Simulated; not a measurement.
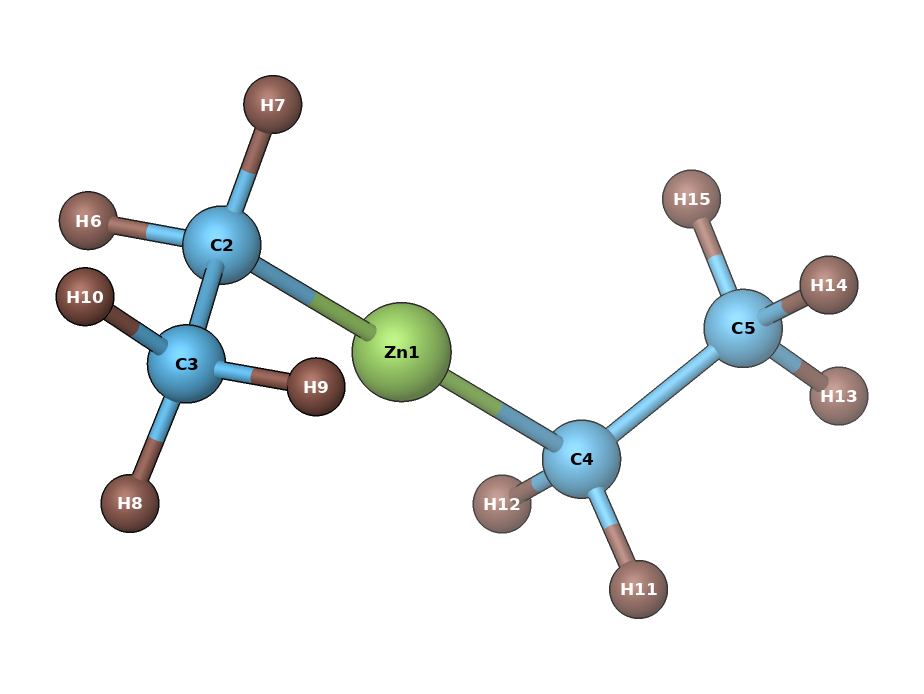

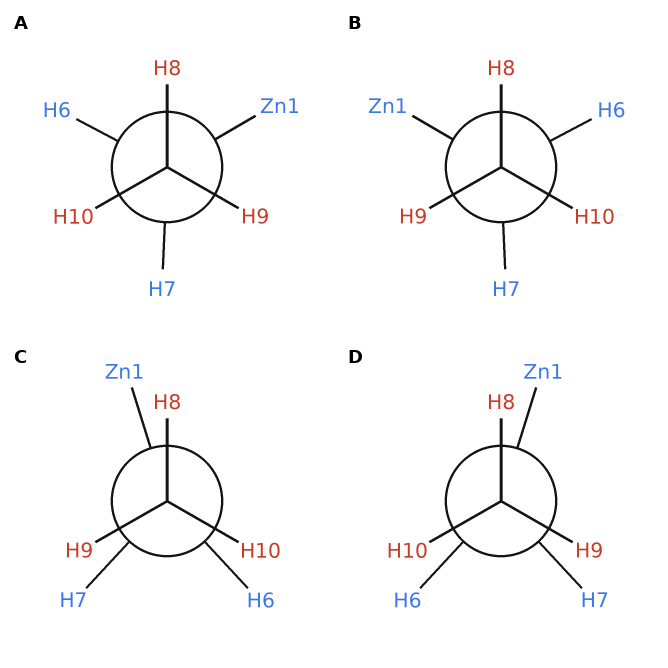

Depth is shown by fading: the farther an atom, the more it takes the colour of the background. Bonds that would overlap in a projection are set slightly apart. The geometry was computed by an optimisation with PBE0-D4/def2-TZVP.

Which Newman projection shows the view along C3–C2, with C3 in front?

Answer. B. The torsion angle H8–C3–C2–Zn1 is −60°, synclinal (gauche).

Cost: the PBE0-D4/def2-TZVP relaxation behind this took 6.5 s (wall time) on one NVIDIA H100 GPU, with 11 threads of AMD EPYC 7R13. Shared host; development build.
